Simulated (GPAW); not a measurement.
# Ge chain with one Li atom in line: one junction, four ways to compute it

The conductance of a Ge chain with one Li atom in line at zero bias, for electrons of each energy, on one geometry (GPAW), by PBE and DZP basis; PBE and SZP basis; PBE and SZ basis; revPBE and DZP basis. SZ, SZP and DZP are atomic-orbital bases of growing size. The atoms stand where they were built, without relaxation. Both spins are treated alike.

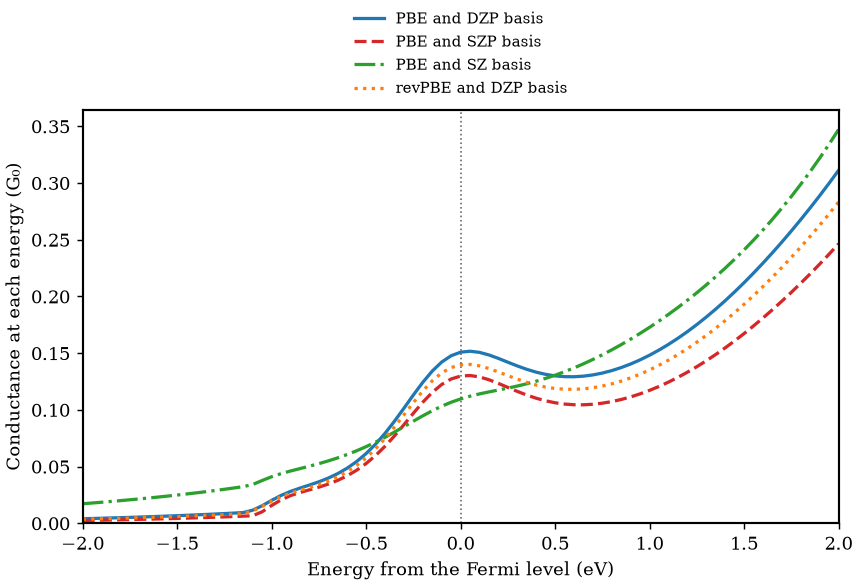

| run | conductance at the Fermi level (G₀ = 2e²/h) |
| --- | --- |
| PBE and DZP basis | 0.151 |
| PBE and SZP basis | 0.130 |
| PBE and SZ basis | 0.110 |
| revPBE and DZP basis | 0.140 |

At the Fermi level the largest conductance, 0.151 G₀ (PBE and DZP basis), is 1.4 times the smallest, 0.110 G₀ (PBE and SZ basis). Over the whole window the curves differ from the first one by 0.03, 0.02 and 0.01 (root mean square). The largest difference from the first one anywhere in the window is 0.065 G₀.

Wall times in the study that this comes from, which may hold more runs than are used here (GPAW, transmission, LiGe10, 11 atoms, k-mesh 1×1×3, transverse mesh 1×1), all on 1 thread of Arm Neoverse V2, shared host:

| level | basis | wall time |
| --- | --- | --- |
| PBE, LCAO | dzp | 25 s |
| PBE, LCAO | szp(dzp) | 22 s |
| PBE, LCAO | sz(dzp) | 19 s |
| revPBE, LCAO | dzp | 25 s |
